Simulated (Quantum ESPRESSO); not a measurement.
# Carriers in Li3SI (invented, antiperovskite type), part 5 of 6

Aim: where do the bands of Li3SI (invented, antiperovskite type) have their extrema, how heavy are electrons and holes, and what Seebeck coefficient follows?

Quantum ESPRESSO 7.5; DFT LDA, scalar-relativistic, plane waves, PseudoDojo norm-conserving pseudopotentials.

So far, gap on the ground-state mesh (eV): step 2 (a first look on a coarse mesh) 2.68; step 3 (relaxing cell and atoms, occupations fixed, SCF threshold …) 3.23. The relaxed cell has a = 4.610 Å (conventional setting).

### Step 7. Effective masses

The curvature is taken from levels at small steps around each extremum, in 13 directions and at two step lengths.

bands.in reads:

```
&CONTROL
  verbosity = 'high'
  calculation = 'bands'
  prefix      = 'x'
  outdir      = './tmp'
  pseudo_dir  = './pseudo'
/
&SYSTEM
  nbnd = 22
  ibrav       = 0
  nat         = 5
  ntyp        = 3
  ecutwfc     = 74.0
  occupations = 'fixed'
/
&ELECTRONS
  diago_full_acc = .true.
  diago_thr_init = 1.0d-9
  conv_thr         = 1.0d-12
  mixing_beta      = 0.7
  electron_maxstep = 100
/
ATOMIC_SPECIES
 I     126.9045  I.upf
 S      32.0600  S.upf
 Li      6.9400  Li.upf
CELL_PARAMETERS angstrom
     4.610377000    0.000000000    0.000000000
     0.000000000    4.610377000    0.000000000
     0.000000000    0.000000000    4.610377000
ATOMIC_POSITIONS crystal
 I      0.000000000   0.000000000   0.000000000
 S      0.500000000   0.500000000   0.500000000
 Li     0.500000000   0.500000000   0.000000000
 Li     0.500000000   0.000000000   0.500000000
 Li     0.000000000   0.500000000   0.500000000
K_POINTS crystal
 159
   0.000000000 -0.500000000 -0.500000000 1
   0.029350572 -0.500000000 -0.500000000 1
   0.000000000 -0.470649428 -0.500000000 1
   0.000000000 -0.500000000 -0.470649428 1
   0.020753988 -0.479246012 -0.500000000 1
   0.020753988 -0.520753988 -0.500000000 1
   0.020753988 -0.500000000 -0.479246012 1
   0.020753988 -0.500000000 -0.520753988 1
      [... 151 more points cut here ...]
```

Run with:

```bash
> OMP_NUM_THREADS=1 mpirun -n 4 pw.x -nk 4 -in bands.in > bands.out
```

Output:

```text
[banner, memory and clock lines left out]
Program PWSCF v.7.5

     Atomic positions and unit cell read from directory:
     ./tmp/x.save/

     Message from routine setup:
     using ibrav=0 with symmetry is DISCOURAGED, use correct ibrav instead

     G-vector sticks info

     bravais-lattice index     =            0
     lattice parameter (alat)  =       8.7123  a.u.
     unit-cell volume          =     661.3113 (a.u.)^3
     number of atoms/cell      =            5
     number of atomic types    =            3
     number of electrons       =        22.00
     number of Kohn-Sham states=           22
     kinetic-energy cutoff     =      74.0000  Ry
     charge density cutoff     =     296.0000  Ry
     Exchange-correlation= SLA  PW   NOGX NOGC
                           (   1   4   0   0   0   0   0)

     celldm(1)=   8.712350  celldm(2)=   0.000000  celldm(3)=   0.000000
     celldm(4)=   0.000000  celldm(5)=   0.000000  celldm(6)=   0.000000

     crystal axes: (cart. coord. in units of alat)
               a(1) = (   1.000000   0.000000   0.000000 )
               a(2) = (   0.000000   1.000000   0.000000 )
               a(3) = (   0.000000   0.000000   1.000000 )

     reciprocal axes: (cart. coord. in units 2 pi/alat)
               b(1) = (  1.000000  0.000000  0.000000 )
               b(2) = (  0.000000  1.000000  0.000000 )
               b(3) = (  0.000000  0.000000  1.000000 )

     PseudoPot. # 1 for I  read from file:
     ./pseudo/I.upf
     Pseudo is Norm-conserving + core correction, Zval =  7.0
     Using radial grid of 1182 points,  6 beta functions with:
                l(1) =   0
                l(2) =   0
                l(3) =   1
                l(4) =   1
                l(5) =   2
                l(6) =   2

     PseudoPot. # 2 for S  read from file:
     ./pseudo/S.upf
     Pseudo is Norm-conserving + core correction, Zval =  6.0
     Using radial grid of 1132 points,  6 beta functions with:
                l(1) =   0
                l(2) =   0
                l(3) =   1
                l(4) =   1
                l(5) =   2
                l(6) =   2

     PseudoPot. # 3 for Li read from file:
     ./pseudo/Li.upf
     Pseudo is Norm-conserving, Zval =  3.0
     Using radial grid of 1944 points,  4 beta functions with:
                l(1) =   0
                l(2) =   0
                l(3) =   1
                l(4) =   1

     atomic species   valence    mass     pseudopotential
     I                 7.00   126.90450     I ( 1.00)
     S                 6.00    32.06000     S ( 1.00)
     Li                3.00     6.94000     Li( 1.00)

     48 Sym. Ops., with inversion, found

   Cartesian axes

     site n.     atom                  positions (alat units)
         1        I      tau(   1) = (   0.0000000   0.0000000   0.0000000  )
         2        S      tau(   2) = (   0.5000000   0.5000000   0.5000000  )
         3        Li     tau(   3) = (   0.5000000   0.5000000   0.0000000  )
         4        Li     tau(   4) = (   0.5000000   0.0000000   0.5000000  )
         5        Li     tau(   5) = (   0.0000000   0.5000000   0.5000000  )

   Crystallographic axes

     site n.     atom                  positions (cryst. coord.)
         1        I      tau(   1) = (  0.0000000  0.0000000  0.0000000  )
         2        S      tau(   2) = (  0.5000000  0.5000000  0.5000000  )
         3        Li     tau(   3) = (  0.5000000  0.5000000  0.0000000  )
         4        Li     tau(   4) = (  0.5000000  0.0000000  0.5000000  )
         5        Li     tau(   5) = (  0.0000000  0.5000000  0.5000000  )

     number of k points=   159
                       cart. coord. in units 2pi/alat
        k(    1) = (   0.0000000  -0.5000000  -0.5000000), wk =   0.0125786
        k(    2) = (   0.0293506  -0.5000000  -0.5000000), wk =   0.0125786
        k(    3) = (   0.0000000  -0.4706494  -0.5000000), wk =   0.0125786
        k(    4) = (   0.0000000  -0.5000000  -0.4706494), wk =   0.0125786
        k(    5) = (   0.0207540  -0.4792460  -0.5000000), wk =   0.0125786
        k(    6) = (   0.0207540  -0.5207540  -0.5000000), wk =   0.0125786
        [...]

                       cryst. coord.
        k(    1) = (   0.0000000  -0.5000000  -0.5000000), wk =   0.0125786
        k(    2) = (   0.0293506  -0.5000000  -0.5000000), wk =   0.0125786
        k(    3) = (   0.0000000  -0.4706494  -0.5000000), wk =   0.0125786
        k(    4) = (   0.0000000  -0.5000000  -0.4706494), wk =   0.0125786
        k(    5) = (   0.0207540  -0.4792460  -0.5000000), wk =   0.0125786
        k(    6) = (   0.0207540  -0.5207540  -0.5000000), wk =   0.0125786
        [...]

     Dense  grid:    57051 G-vectors     FFT dimensions: (  48,  48,  48)

     Dynamical RAM for                 wfc:       2.39 MB

     Dynamical RAM for     wfc (w. buffer):       2.39 MB

     Dynamical RAM for           str. fact:       2.61 MB

     Dynamical RAM for           local pot:       0.00 MB

     Dynamical RAM for          nlocal pot:       6.51 MB

     Dynamical RAM for                qrad:       4.14 MB

     Dynamical RAM for          rho,v,vnew:       5.14 MB

     Dynamical RAM for           G-vectors:       3.70 MB

     Dynamical RAM for          h,s,v(r/c):       0.09 MB

     Dynamical RAM for          <psi|beta>:       0.02 MB

     Dynamical RAM for                 psi:       4.77 MB

     Dynamical RAM for                hpsi:       4.77 MB

     Dynamical RAM for      wfcinit/wfcrot:       4.78 MB

     The potential is recalculated from file :
     ./tmp/x.save/charge-density

     Starting wfcs are   14 randomized atomic wfcs +    8 random wfcs

     Band Structure Calculation
     Davidson diagonalization with overlap

     Computing kpt #:     1  of    40 on this pool

     Computing kpt #:     2  of    40 on this pool

     Computing kpt #:     3  of    40 on this pool

     Computing kpt #:     4  of    40 on this pool

     Computing kpt #:     5  of    40 on this pool

     Computing kpt #:     6  of    40 on this pool

     Computing kpt #:     7  of    40 on this pool

     Computing kpt #:     8  of    40 on this pool

     Computing kpt #:     9  of    40 on this pool

     Computing kpt #:    10  of    40 on this pool

     Computing kpt #:    11  of    40 on this pool

     Computing kpt #:    12  of    40 on this pool

     Computing kpt #:    13  of    40 on this pool

     Computing kpt #:    14  of    40 on this pool

     Computing kpt #:    15  of    40 on this pool

     Computing kpt #:    16  of    40 on this pool

[...]
Computing kpt #:    33  of    40 on this pool

     Computing kpt #:    34  of    40 on this pool

     Computing kpt #:    35  of    40 on this pool

     Computing kpt #:    36  of    40 on this pool

     Computing kpt #:    37  of    40 on this pool

     Computing kpt #:    38  of    40 on this pool

     Computing kpt #:    39  of    40 on this pool

     Computing kpt #:    40  of    40 on this pool

     ethr =  1.00E-09,  avg # of iterations = 41.1

     End of band structure calculation

          k = 0.0000-0.5000-0.5000 (  7120 PWs)   bands (ev):

   -40.9449 -40.9448 -40.9448  -8.8825  -7.9293  -0.5350  -0.5350   1.3461
     1.6531   2.6649   2.6649   5.8925   7.6131   7.7546   7.7546  11.4669
    11.6478  11.6478  12.1256  13.2772  13.2772  13.4419

          k = 0.0294-0.5000-0.5000 (  7144 PWs)   bands (ev):

   -40.9449 -40.9448 -40.9448  -8.8816  -7.9296  -0.5312  -0.5312   1.3454
     1.6344   2.6542   2.6542   5.9235   7.6247   7.7641   7.7641  11.4685
    11.6491  11.6491  12.1223  13.2736  13.2736  13.4488

          k = 0.0000-0.4706-0.5000 (  7136 PWs)   bands (ev):

   -40.9452 -40.9448 -40.9444  -8.8834  -7.9292  -0.5309  -0.5267   1.3443
     1.6507   2.6542   2.6577   5.9063   7.6249   7.7655   7.7668  11.4383
    11.5592  11.6622  12.0914  13.1655  13.3389  13.4841

          k = 0.0000-0.5000-0.4706 (  7136 PWs)   bands (ev):

   -40.9452 -40.9448 -40.9444  -8.8834  -7.9292  -0.5309  -0.5267   1.3443
     1.6507   2.6542   2.6577   5.9063   7.6249   7.7655   7.7668  11.4383
    11.5592  11.6622  12.0914  13.1655  13.3389  13.4841

     [... levels at further points cut ...]
          k = 0.0339-0.5339-0.5339 (  7121 PWs)   bands (ev):

   -40.9454 -40.9447 -40.9442  -8.8838  -7.9293  -0.5221  -0.5046   1.3396
     1.6218   2.6112   2.6461   5.9681   7.6506   7.7825   7.8218  11.3797
    11.4933  11.6338  12.0270  13.1687  13.2845  13.5415

     XML data file, pseudopotentials, collected wavefunctions
```

The job ended after 54 s (4 MPI ranks of Arm Neoverse V2, shared host; peak memory 0.08 GiB).

Numbers from this step:

* gap: 3.228 eV
* least direct gap at the extrema: 3.228 eV

Principal masses from central differences at 0.008 and 0.03 1/Å; none where several bands meet, where no mass tensor could be fitted or where the gap at the point is too small for a parabola; 0.04 and 0.08 1/Å away from Γ, extrapolated to zero step, since the plane-wave count jumps with k. Band extrema:

```
      band  point  k1    k2    k3  valleys in the zone  degeneracy  E - E_VBM (eV)  direct gap there (eV)  m1 (m_e)  m2 (m_e)  m3 (m_e)  DOS mass of one valley (m_e)  conductivity mass (m_e)  non-parabolicity (1/eV)
conduction      M   0  -0.5  -0.5                    3           1           3.228                  3.228     0.195     0.442     0.442                         0.337                    0.311                        -
conduction      Γ   0     0     0                    1           1           3.815                  4.077     0.312     0.312     0.312                         0.312                    0.312                        -
   valence      M   0  -0.5  -0.5                    3           2               0                  3.228         -         -         -                             -                        -                        -
```

Cartesian directions of the cell. Directional masses, by row:

```
      band  point  branch from the edge  offset from the edge (eV)  m along 100 (m_e)  m along 010 (m_e)  m along 001 (m_e)  m along 110 (m_e)  m along 101 (m_e)  m along 011 (m_e)  m along 111 (m_e)
conduction      M                     1                          0              0.195              0.442              0.442              0.271              0.271              0.442              0.311
conduction      Γ                     1                          0              0.312              0.312              0.312              0.312              0.312              0.312              0.312
   valence      M                     1                          0               0.57              0.838              0.838               0.68               0.68                3.4               1.28
   valence      M                     2                          0               0.57               0.57               0.57               0.57               0.57              0.377              0.425
```

The band alignment (eV, zero at the valence-band maximum):

```
              energy (eV)
conduction M         3.23
conduction Γ         3.81
   valence M         0.00
   valence M         0.00
```

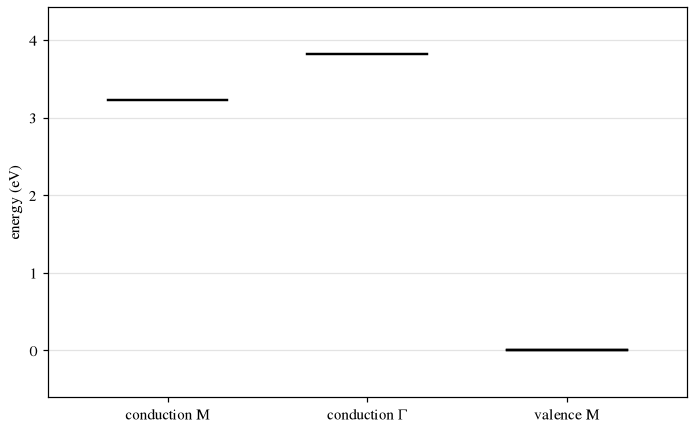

Band alignment.

The refined gap is 3.228 eV, within a few meV of the value on the ground-state mesh. Spin–orbit coupling is left out, and with these heavy atoms it can move the edges and change the masses.

[end of part 5 of 6]

[Launcher and loader lines and one remark on files are left out of these logs.]

[Logs are printed without paths, hosts, clocks, repeated set-up lines and the standing remarks that a program may print on its own settings, such as how far it seeks lower states.]

[Hosts, paths, dates, database ids (printed as entryN), source tags and the programs' standing remarks are cut or masked in the printed files.]
